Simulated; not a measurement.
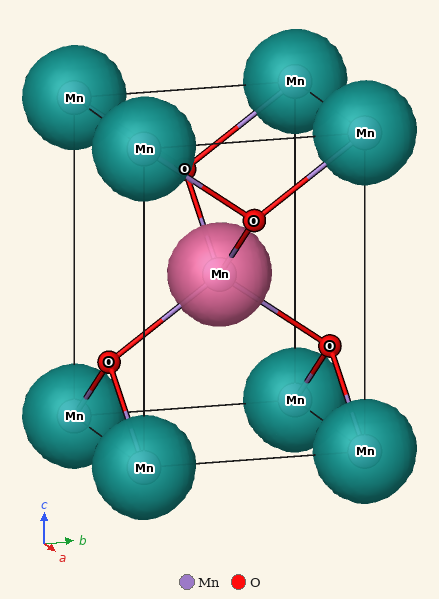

Figure 1: MnO. Isosurfaces of the spin density (up minus down) at +0.5 (teal) and −0.5 e/Å³ (pink), seen slightly off an axis. Sticks mark near contacts.

Space group F-43m; a generated structure, not necessarily the stable one; built by placing these elements on a known structure type; computed pressure about −7 GPa in this cell; spin-polarised.

Level of theory: the program Kohn-Sham DFT of a periodic cell, PBE, DFT+U, built-in PAW.

```yaml
crystal:
  lattice:
    - [2.43651, 2.43651, 0.00000]
    - [-2.43651, 2.43651, 0.00000]
    - [0.00000, 0.00000, 4.87303]
  atoms:
    - { symbol: Mn, position: [0.00000, 0.00000, 0.00000] }
    - { symbol: Mn, position: [0.50000, 0.50000, 0.50000] }
    - { symbol: O, position: [0.50000, 0.00000, 0.25000] }
    - { symbol: O, position: [0.00000, 0.50000, 0.75000] }
```

> Where is the spin, and how is it ordered?

The spin density sits on Mn: +4.0 μB and −4.0 μB in one cell of 4 atoms: antiferromagnetic in this solution, which needn't be the ground state, with some nearest magnetic neighbours parallel and some opposed. The cell of the calculation (4 atoms) carries 0.0 μB of net spin moment.

Run time: the PBE+U single point behind this (4 atoms in its input) took 23 s (wall time) on 2 threads of Intel Xeon at 2.7 GHz, with a peak memory of 0.51 GiB. Command: `dft run input.yaml --threads 2 --pin off --max-ram 5632MiB --backend cpu --events-out ev --progress --plain --runs-dir out`. The host was shared, and the program was a development build.
